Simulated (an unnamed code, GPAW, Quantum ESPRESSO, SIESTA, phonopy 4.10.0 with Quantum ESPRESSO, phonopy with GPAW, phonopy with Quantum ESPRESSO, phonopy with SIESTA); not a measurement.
# RbSnH3 (Pm-3m): frozen phonons in the unit cell

Aim: the zone-centre modes of RbSnH3 (Pm-3m) from the forces on displaced atoms, in more than one program.

Main program and level: Quantum ESPRESSO 7.5; DFT PBEsol, plane waves, GBRV ultrasoft pseudopotentials (first level).

The structure was built from a prototype and need not be the compound's stable phase.

### Step 1. The structure

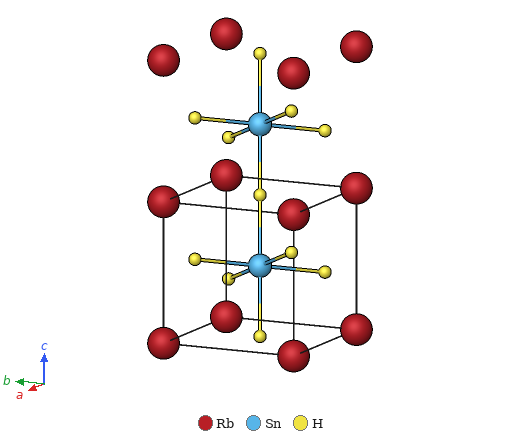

The starting structure, seen from a free direction (rubidium red, tin blue, hydrogen yellow). 1×1×2 cells are drawn. Some periodic images of atoms are drawn too.

As a file:

```cif
data_structure
_symmetry_space_group_name_H-M 'P 1'
_symmetry_Int_Tables_number 1
_cell_length_a 4.5202
_cell_length_b 4.5202
_cell_length_c 4.5202
_cell_angle_alpha 90.000
_cell_angle_beta 90.000
_cell_angle_gamma 90.000
_cell_volume 92.36
loop_
_atom_site_label
_atom_site_type_symbol
_atom_site_fract_x
_atom_site_fract_y
_atom_site_fract_z
_atom_site_occupancy
Rb1 Rb 0.00000 0.00000 0.00000 1
Sn2 Sn 0.50000 0.50000 0.50000 1
H3 H 0.50000 0.50000 0.00000 1
H4 H 0.50000 0.00000 0.50000 1
H5 H 0.00000 0.50000 0.50000 1
```

### Step 2. A probe with smearing

A cheap run with smearing and empty bands tells whether the crystal has a gap, which sets the smearing width and the k meshes later on.

This step: DFT PBEsol, scalar-relativistic, plane waves, PAW; PAW set soft_1 (unnamed code).

input.yaml

```yaml
crystal:
  lattice:
    - [4.5202, 0.0, 0.0]
    - [0.0, 4.5202, 0.0]
    - [0.0, 0.0, 4.5202]
  atoms:
    - { symbol: Rb, position: [0.0, 0.0, 0.0] }
    - { symbol: Sn, position: [0.5, 0.5, 0.5] }
    - { symbol: H, position: [0.5, 0.5, 0.0] }
    - { symbol: H, position: [0.5, 0.0, 0.5] }
    - { symbol: H, position: [0.0, 0.5, 0.5] }
kpoints:
  mp_grid: { grid: [4, 4, 4] }
hamiltonian:
  xc: pbesol
  pseudopotentials: { kind: paw, paw: { folder: soft_1 }, xc_functional: pbe }
scf:
  occupations: { method: gaussian, width: 0.1 }
output:
  forces: true
  stress: true
  eigenvalues: true
```

The run is started by

```sh
$ dft run input.yaml --threads 2 --pin off --max-ram 5120MiB --backend cpu --events-out ev --progress --plain --runs-dir out
```

Numbers of over 12 decimals in the logs are rounded to 6 here.

The program printed:

```text
Engine: dft, aarch64-unknown-linux-gnu
Pseudopotentials: kind: paw
Pseudopotential: Rb, paw, valence charge 9, recommended cutoff 420 eV (normal), soft_1/Rb.paw
Pseudopotential: Sn, paw, valence charge 14, recommended cutoff 420 eV (normal), soft_1/Sn.paw
Pseudopotential: H, paw, valence charge 1, recommended cutoff 420 eV (normal), soft_1/H.paw
Functional definition: PBEsol
  exchange = pbesol_x
  correlation = pbesol_c
Crystal: 5 atoms, lattice volume = 92.358 Å³
Basis set: ecut = 420 eV, 1839 PW (Γ), exchange–correlation on 64×64×64 points (8 copies of the dense FFT grid, shifted against one another)
Bands: 18, of which v1, the nominal top of the filled ones, is band 13 counted from 1 (12 counted from 0)
Symmetry: 48 space group operations
Space group: Pm-3m (ITA 221), of the structure as read, at distance tolerance 4.5e-5 Å
k-points: 10 of 64
Non-local potential: Rb, projectors of the file, l = 0: 3, l = 1: 2, l = 2: 2
[...]
--- Forces (eV/Å), atoms counted from 1 ---
  atom   1  Rb    -0.00000000     0.00000000     0.00000000
  atom   2  Sn     0.00000000     0.00000000    -0.00000000
  atom   3  H     -0.00000000     0.00000000    -0.00000000
  atom   4  H     -0.00000000     0.00000000     0.00000000
  atom   5  H      0.00000000    -0.00000000     0.00000000
  max |Σ_I F_I| component: 1.41e-29 eV/Å
--- Stress (GPa, compression-positive) ---
       -2.600924       0.000000       0.000000
        0.000000      -2.600924       0.000000
        0.000000       0.000000      -2.600924
  P = ⅓ Tr σ = -2.6009 GPa (-26.009 kbar)
--- Band table (eV; the first three rows and the last of 10) ---
  k-point 0: bands = [... 9 lower, -3.6166, 3.0860, 3.0860, 5.8270, 5.8270, 5.8270, 7.0236, 10.6217, ... 1 higher]
  k-point 1: bands = [... 9 lower, -3.1937, 1.5941, 3.2214, 5.8171, 5.8171, 5.8552, 9.4816, 9.5058, ... 1 higher]
  k-point 2: bands = [... 9 lower, -2.6238, 0.3316, 3.3738, 5.7976, 5.7976, 6.4062, 8.7287, 9.2515, ... 1 higher]
  k-point 9: bands = [... 9 lower, -1.0447, 0.7228, 0.7228, 0.7228, 8.8401, 8.8401, 8.8401, 12.0887, ... 1 higher]
[key lines of the parts left out:]
SCF converged after 7 iterations
Free energy (F): -9213.085213 eV
Fermi energy:    5.796940 eV
```

Wall time 2.3 s (2 threads of Arm Neoverse N1, shared host); peak memory 0.3 GiB.

Worked out from the results:

```
pressure          : -2.601 GPa
volume per atom   : 18.47 Å³
gap on the k-mesh : 0 eV
```

No gap opens on this mesh, so smearing is kept; the start stands at -2.6 GPa.

### Step 3. Relaxing the cell, Quantum ESPRESSO PBEsol

A level has its own equilibrium cell, which is sought here; levels that aren't relaxed below take the first one's cell. Plane waves with GBRV ultrasoft potentials: the basis doesn't move with the atoms and converges with the cutoff.

This step: DFT PBEsol, plane waves, GBRV ultrasoft pseudopotentials (Quantum ESPRESSO 7.5).

relax.py

```python
import os
import numpy as np
from ase.io import read, write
from ase.calculators.espresso import Espresso, EspressoProfile
from ase.constraints import FixSymmetry
from ase.optimize import BFGS
from ase.filters import FrechetCellFilter

def calculator(label):
    return Espresso(profile=EspressoProfile(command='mpirun -n 2 pw.x -nk 2', pseudo_dir=os.path.abspath('pseudo')), directory=label,
                    pseudopotentials={'Rb': 'Rb.upf', 'Sn': 'Sn.upf', 'H': 'H.upf'}, kpts=(8, 8, 8),
                    input_data=dict(ecutwfc=54.0, ecutrho=324.0, occupations='smearing', smearing='fd', degauss=0.00735, conv_thr=1e-10,
                                    mixing_beta=0.7, electron_maxstep=200, tprnfor=True, tstress=True))

atoms = read('POSCAR')
atoms.set_constraint(FixSymmetry(atoms, symprec=1e-3))
atoms.calc = calculator('relax')
opt = BFGS(FrechetCellFilter(atoms), trajectory='relax.traj')
if not opt.run(fmax=0.002, steps=80):
    raise RuntimeError('relaxation not converged')
print('cell', atoms.cell.cellpar().round(4), 'volume per atom', round(atoms.get_volume() / len(atoms), 4))
```

POSCAR

```
Rb Sn H 
 1.0000000000000000
     4.5202000000000000    0.0000000000000000    0.0000000000000000
     0.0000000000000000    4.5202000000000000    0.0000000000000000
     0.0000000000000000    0.0000000000000000    4.5202000000000000
 Rb  Sn  H  
   1   1   3
Direct
  0.0000000000000000  0.0000000000000000  0.0000000000000000
  0.5000000000000000  0.5000000000000000  0.5000000000000000
  0.5000000000000000  0.5000000000000000  0.0000000000000000
  0.5000000000000000  0.0000000000000000  0.5000000000000000
  0.0000000000000000  0.5000000000000000  0.5000000000000000
```

The run is started by

```sh
$ python relax.py
```

The program printed:

```text
[clock times left out]
Step          Energy          fmax
BFGS:    0    -2931.494491        0.393128
BFGS:    1    -2931.500266        0.385331
BFGS:    2    -2931.603405        0.045634
BFGS:    3    -2931.600835        0.006727
BFGS:    4    -2931.601373        0.000177
cell [ 4.3178  4.3178  4.3178 90.     90.     90.    ] volume per atom 16.0999
```

Hardware: 2 MPI ranks.

Relaxation path:

```
step  energy less that of the first step (eV)  volume (Å³)
   1                                   0.0000        92.36
   2                                  -0.0058        92.05
   3                                  -0.1089        81.64
   4                                  -0.1063        80.33
   5                                  -0.1069        80.50
```

```
conventional cell, symmetrised  before  after   change
                         a (Å)   4.520  4.318   -4.5 %
                         b (Å)   4.520  4.318   -4.5 %
                         c (Å)   4.520  4.318   -4.5 %
              volume (Å³/atom)   18.47  16.10  -12.8 %
```

The relaxed structure:

```cif
data_structure
_symmetry_space_group_name_H-M 'P 1'
_symmetry_Int_Tables_number 1
_cell_length_a 4.3178
_cell_length_b 4.3178
_cell_length_c 4.3178
_cell_angle_alpha 90.000
_cell_angle_beta 90.000
_cell_angle_gamma 90.000
_cell_volume 80.50
loop_
_atom_site_label
_atom_site_type_symbol
_atom_site_fract_x
_atom_site_fract_y
_atom_site_fract_z
_atom_site_occupancy
Rb1 Rb 0.00000 0.00000 0.00000 1
Sn2 Sn 0.50000 0.50000 0.50000 1
H3 H 0.50000 0.50000 0.00000 1
H4 H 0.50000 0.00000 0.50000 1
H5 H 0.00000 0.50000 0.50000 1
```

Numbers from this step:

- volume per atom: 16.10 Å³

The cutoff is raised for this step, since the stress converges more slowly than the forces and a low one would shrink the cell.

### Step 4. Forces on displaced atoms, Quantum ESPRESSO PBEsol (own cell)

At the zone centre all cells move alike, so single atoms of the unit cell are moved, by 0.01 Å along the few directions that symmetry leaves unlike.

forces.py

```python
import os
import numpy as np
from ase.io import read, write
from ase.calculators.espresso import Espresso, EspressoProfile
from glob import glob

def calculator(label):
    return Espresso(profile=EspressoProfile(command='mpirun -n 2 pw.x -nk 2', pseudo_dir=os.path.abspath('pseudo')), directory=label,
                    pseudopotentials={'Rb': 'Rb.upf', 'Sn': 'Sn.upf', 'H': 'H.upf'}, kpts=(8, 8, 8),
                    input_data=dict(ecutwfc=40.0, ecutrho=240.0, occupations='smearing', smearing='fd', degauss=0.00735, conv_thr=1e-10,
                                    mixing_beta=0.7, electron_maxstep=200, tprnfor=True, tstress=False))

forces = []
for name in sorted(glob('POSCAR-*')):
    atoms = read(name, format='vasp')
    atoms.calc = calculator(name.replace('POSCAR', 'disp'))
    forces.append(atoms.get_forces())
    print(name, 'energy', round(atoms.get_potential_energy(), 6), 'eV  largest force', round(float(abs(forces[-1]).max()), 5), 'eV/A', flush=True)
np.save('forces.npy', np.array(forces))
```

POSCAR

```
Rb Sn H 
 1.0000000000000000
     4.3178167999999975    0.0000000000000000    0.0000000000000000
     0.0000000000000000    4.3178167999999975    0.0000000000000000
     0.0000000000000000    0.0000000000000000    4.3178167999999975
 Rb  Sn  H  
   1   1   3
Direct
  0.0000000000000000  0.0000000000000000  0.0000000000000000
  0.5000000000000000  0.5000000000000000  0.5000000000000000
  0.5000000000000000  0.5000000000000000  0.0000000000000000
  0.5000000000000000  0.0000000000000000  0.5000000000000000
  0.0000000000000000  0.5000000000000000  0.5000000000000000
```

displace.py

```python
import phonopy
from phonopy.interface.calculator import read_crystal_structure, write_supercells_with_displacements

cell, info = read_crystal_structure('POSCAR', interface_mode='vasp')
ph = phonopy.Phonopy(cell, supercell_matrix=[1, 1, 1], primitive_matrix='P')
ph.generate_displacements(distance=0.01)
write_supercells_with_displacements('vasp', ph.supercell, ph.supercells_with_displacements)
ph.save('phonopy_disp.yaml')
print(len(ph.supercells_with_displacements), 'displaced supercells of', len(ph.supercell), 'atoms')
```

The run is started by

```sh
$ python displace.py
$ python forces.py
```

The program printed:

```text
POSCAR-001 energy -2931.477627 eV  largest force 0.0166 eV/A
POSCAR-002 energy -2931.477653 eV  largest force 0.03581 eV/A
POSCAR-003 energy -2931.477773 eV  largest force 0.03385 eV/A
```

The largest force components lie between 0.017 and 0.036 eV/Å. The forces are taken at 40 Ry, well under the cutoff of the relaxation, so they carry a larger basis error.

### Step 5. Force constants by phonopy, Quantum ESPRESSO PBEsol (own cell)

Forces over shifts give the constants, symmetry fills in the rest, and the drift of the forces is removed so that the acoustic modes vanish at Γ.

phonons.py

```python
import numpy as np
import phonopy

ph = phonopy.load('phonopy_disp.yaml', produce_fc=False, is_nac=False)
f = np.load('forces.npy')
ph.forces = f - f.mean(axis=1, keepdims=True)
ph.produce_force_constants()
ph.symmetrize_force_constants()
ph.run_qpoints([[0, 0, 0]])
print('THz', np.round(ph.qpoints.frequencies[0], 3))
ph.set_irreps([0, 0, 0], degeneracy_tolerance=0.05)
ph.show_irreps()
```

The run is started by

```sh
$ python phonons.py
```

The program printed:

```text
THz [-34.195 -34.195 -34.195  -0.      0.      0.      2.482   2.482   2.482
  17.185  17.185  17.185  17.606  17.606  17.606]

-------------------------------
  Irreducible representations
-------------------------------
q-point: [0. 0. 0.]
Point group: m-3m
Point group at q-point: m-3m

Original rotation matrices:

     1         2         3         4         5         6
 --------  --------  --------  --------  --------  --------
  1  0  0  -1  0  0   0 -1  0   0  1  0  -1  0  0   1  0  0
  0  1  0   0 -1  0   1  0  0  -1  0  0   0 -1  0   0  1  0
  0  0  1   0  0 -1   0  0  1   0  0 -1   0  0  1   0  0 -1

     7         8         9        10        11        12
 --------  --------  --------  --------  --------  --------
  0  1  0   0 -1  0   1  0  0  -1  0  0   0 -1  0   0  1  0
 -1  0  0   1  0  0   0 -1  0   0  1  0  -1  0  0   1  0  0
  0  0  1   0  0 -1   0  0 -1   0  0  1   0  0 -1   0  0  1

    13        14        15        16        17        18
 --------  --------  --------  --------  --------  --------
 -1  0  0   1  0  0   0  1  0   0 -1  0   0  0  1   0  0 -1
  0  1  0   0 -1  0   1  0  0  -1  0  0   1  0  0  -1  0  0
  0  0 -1   0  0  1   0  0 -1   0  0  1   0  1  0   0 -1  0

    19        20        21        22        23        24
 --------  --------  --------  --------  --------  --------
  0  0  1   0  0 -1   0  0  1   0  0 -1   0  0  1   0  0 -1
  0 -1  0   0  1  0  -1  0  0   1  0  0   0  1  0   0 -1  0
  1  0  0  -1  0  0   0 -1  0   0  1  0  -1  0  0   1  0  0

    25        26        27        28        29        30
 --------  --------  --------  --------  --------  --------
  0  0 -1   0  0  1   0  0 -1   0  0  1   0  0 -1   0  0  1
  1  0  0  -1  0  0   0 -1  0   0  1  0  -1  0  0   1  0  0
  0 -1  0   0  1  0  -1  0  0   1  0  0   0  1  0   0 -1  0

    31        32        33        34        35        36
 --------  --------  --------  --------  --------  --------
  0  0 -1   0  0  1   0  1  0   0 -1  0   1  0  0  -1  0  0
[...]
37        38        39        40        41        42
 --------  --------  --------  --------  --------  --------
[...]
43        44        45        46        47        48
 --------  --------  --------  --------  --------  --------
[...]
Transformation matrix:

 1.000  0.000  0.000
 0.000  1.000  0.000
 0.000  0.000  1.000

Rotation matrices after transformation matrix:

     E         i        C4        S4       C4^2       sgh
 --------  --------  --------  --------  --------  --------
[...]
C4        S4       C4^2       sgh       C2        sgd
 --------  --------  --------  --------  --------  --------
[...]
C4^2       sgh       C2        sgd       C3        S6
 --------  --------  --------  --------  --------  --------
[...]
C2        sgd       C3        S6        C4        S4
 --------  --------  --------  --------  --------  --------
[...]
C3        S6        C2        sgd       C3        S6
 --------  --------  --------  --------  --------  --------
[...]
C4        S4        C3        S6        C4        S4
 --------  --------  --------  --------  --------  --------
[...]
0  1  0   0 -1  0   0  0  1   0  0 -1   0  0  1   0  0 -1
  1  0  0  -1  0  0   1  0  0  -1  0  0   0 -1  0   0  1  0

    C3        S6        C2        sgd       C3        S6
 --------  --------  --------  --------  --------  --------
  0 -1  0   0  1  0  -1  0  0   1  0  0   0 -1  0   0  1  0
  0  0  1   0  0 -1   0  0  1   0  0 -1   0  0 -1   0  0  1
 -1  0  0   1  0  0   0  1  0   0 -1  0   1  0  0  -1  0  0

    C2        sgd       C3        S6        C4        S4
 --------  --------  --------  --------  --------  --------
 -1  0  0   1  0  0   0  1  0   0 -1  0   1  0  0  -1  0  0
  0  0 -1   0  0  1   0  0 -1   0  0  1   0  0 -1   0  0  1
  0 -1  0   0  1  0  -1  0  0   1  0  0   0  1  0   0 -1  0

Character table:

  1 ( -34.195): T1u
    ( 3,   0.0) ( 3, 180.0) ( 1,   0.0) ( 1, 180.0) ( 1, 180.0) ( 1,   0.0)
    ( 1,   0.0) ( 1, 180.0) ( 1, 180.0) ( 1,   0.0) ( 1, 180.0) ( 1,   0.0)
    ( 1, 180.0) ( 1,   0.0) ( 1, 180.0) ( 1,   0.0) ( 0,   0.0) ( 0,   0.0)
    ( 1, 180.0) ( 1,   0.0) ( 0,   0.0) ( 0,   0.0) ( 1,   0.0) ( 1, 180.0)
    ( 0,   0.0) ( 0,   0.0) ( 1, 180.0) ( 1,   0.0) ( 0,   0.0) ( 0,   0.0)
    ( 1,   0.0) ( 1, 180.0) ( 0,   0.0) ( 0,   0.0) ( 1,   0.0) ( 1, 180.0)
    ( 0,   0.0) ( 0,   0.0) ( 1, 180.0) ( 1,   0.0) ( 0,   0.0) ( 0,   0.0)
    ( 1, 180.0) ( 1,   0.0) ( 0,   0.0) ( 0,   0.0) ( 1,   0.0) ( 1, 180.0)

  4 (   0.000): T1u
    ( 3,   0.0) ( 3, 180.0) ( 1,   0.0) ( 1, 180.0) ( 1, 180.0) ( 1,   0.0)
    ( 1,   0.0) ( 1, 180.0) ( 1, 180.0) ( 1,   0.0) ( 1, 180.0) ( 1,   0.0)
    ( 1, 180.0) ( 1,   0.0) ( 1, 180.0) ( 1,   0.0) ( 0,   0.0) ( 0,   0.0)
    ( 1, 180.0) ( 1,   0.0) ( 0,   0.0) ( 0,   0.0) ( 1,   0.0) ( 1, 180.0)
    ( 0,   0.0) ( 0,   0.0) ( 1, 180.0) ( 1,   0.0) ( 0,   0.0) ( 0,   0.0)
    ( 1,   0.0) ( 1, 180.0) ( 0,   0.0) ( 0,   0.0) ( 1,   0.0) ( 1, 180.0)
    ( 0,   0.0) ( 0,   0.0) ( 1, 180.0) ( 1,   0.0) ( 0,   0.0) ( 0,   0.0)
    ( 1, 180.0) ( 1,   0.0) ( 0,   0.0) ( 0,   0.0) ( 1,   0.0) ( 1, 180.0)

  7 (   2.482): T1u
[...]
10 (  17.185): T2u
[...]
13 (  17.606): T1u
    ( 3,   0.0) ( 3, 180.0) ( 1,   0.0) ( 1, 180.0) ( 1, 180.0) ( 1,   0.0)
    ( 1,   0.0) ( 1, 180.0) ( 1, 180.0) ( 1,   0.0) ( 1, 180.0) ( 1,   0.0)
    ( 1, 180.0) ( 1,   0.0) ( 1, 180.0) ( 1,   0.0) ( 0,   0.0) ( 0,   0.0)
    ( 1, 180.0) ( 1,   0.0) ( 0,   0.0) ( 0,   0.0) ( 1,   0.0) ( 1, 180.0)
    ( 0,   0.0) ( 0,   0.0) ( 1, 180.0) ( 1,   0.0) ( 0,   0.0) ( 0,   0.0)
    ( 1,   0.0) ( 1, 180.0) ( 0,   0.0) ( 0,   0.0) ( 1,   0.0) ( 1, 180.0)
    ( 0,   0.0) ( 0,   0.0) ( 1, 180.0) ( 1,   0.0) ( 0,   0.0) ( 0,   0.0)
    ( 1, 180.0) ( 1,   0.0) ( 0,   0.0) ( 0,   0.0) ( 1,   0.0) ( 1, 180.0)
```

Numbers from this step:

```
highest optical zone-centre mode (no LO-TO term) : 587.3 cm⁻¹
lowest optical zone-centre mode                  : -1141 cm⁻¹
```

No LO-TO term; unit eigenvectors of the mass-weighted matrix. Modes at Γ, with each element's share of the kinetic energy (negative means imaginary):

```
mode  frequency (cm⁻¹)  symmetry  Rb %  Sn %  H %
   1           -1140.6       T1u     0     0   99
   2           -1140.6       T1u     0     0   99
   3           -1140.6       T1u     0     0   99
   4               0.0       T1u    41    57    1
   5               0.0       T1u    41    57    1
   6               0.0       T1u    41    57    1
   7              82.8       T1u    59    41    1
   8              82.8       T1u    59    41    1
   9              82.8       T1u    59    41    1
  10             573.2       T2u     0     0  100
  11             573.2       T2u     0     0  100
  12             573.2       T2u     0     0  100
  13             587.3       T1u     0     1   99
  14             587.3       T1u     0     1   99
  15             587.3       T1u     0     1   99
```

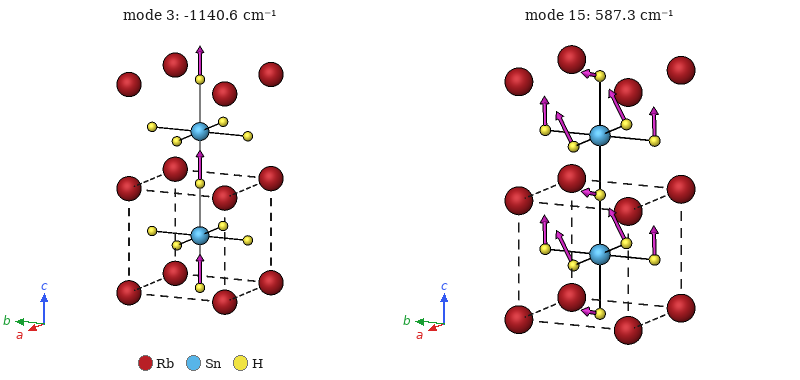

Displacement patterns of modes 3 and 15 at Γ; arrows are exaggerated. 1×1×2 cells are drawn. Some periodic images of atoms are drawn too.

The lowest optical mode at Γ is imaginary, 1141i cm⁻¹.

### Step 6. Displaced cells, GPAW LDA

Plane waves don't move with the atoms and converge with the cutoff; the PAW setups add fixed atomic parts.

This step: DFT LDA, scalar-relativistic, plane waves, GPAW PAW setups (GPAW 26.7.0).

forces.py

```python
import os
import numpy as np
from ase.io import read, write
from gpaw import GPAW, PW, FermiDirac
from glob import glob
from ase.parallel import parprint, world

def calculator(label):
    return GPAW(mode=PW(650), xc='LDA', kpts={'size': (8, 8, 8), 'gamma': True}, occupations=FermiDirac(0.1),
                convergence={'forces': 1e-4, 'density': 1e-7}, maxiter=200, txt=label + '.txt')

forces = []
for name in sorted(glob('POSCAR-*')):
    atoms = read(name, format='vasp')
    atoms.calc = calculator(name.replace('POSCAR', 'disp'))
    forces.append(atoms.get_forces())
    parprint(name, 'energy', round(atoms.get_potential_energy(), 6), 'eV  largest force', round(float(abs(forces[-1]).max()), 5), 'eV/A', flush=True)
if world.rank == 0:
    np.save('forces.npy', np.array(forces))
```

POSCAR is that of step 4.

displace.py is that of step 4.

The run is started by

```sh
$ python displace.py
$ mpirun -n 2 gpaw python forces.py
```

The program printed:

```text
POSCAR-001 energy -16.120192 eV  largest force 0.01614 eV/A
POSCAR-002 energy -16.120257 eV  largest force 0.03889 eV/A
POSCAR-003 energy -16.120357 eV  largest force 0.0356 eV/A
```

Worked out from the results:

```
net force left over, by displaced cell : 0, 0, 0 eV/Å
```

The largest force components lie between 0.016 and 0.039 eV/Å.

(Part 1 of 3 ends here.)

[Host names and launcher messages were left out of these logs when they were recorded.]

[Logs are printed without paths, hosts, clocks, repeated set-up lines and the standing remarks that a program may print on its own settings, such as how far it seeks lower states.]

[Hosts, paths, dates, database ids (printed as entryN), source tags and the programs' standing remarks are cut or masked in the printed files.]
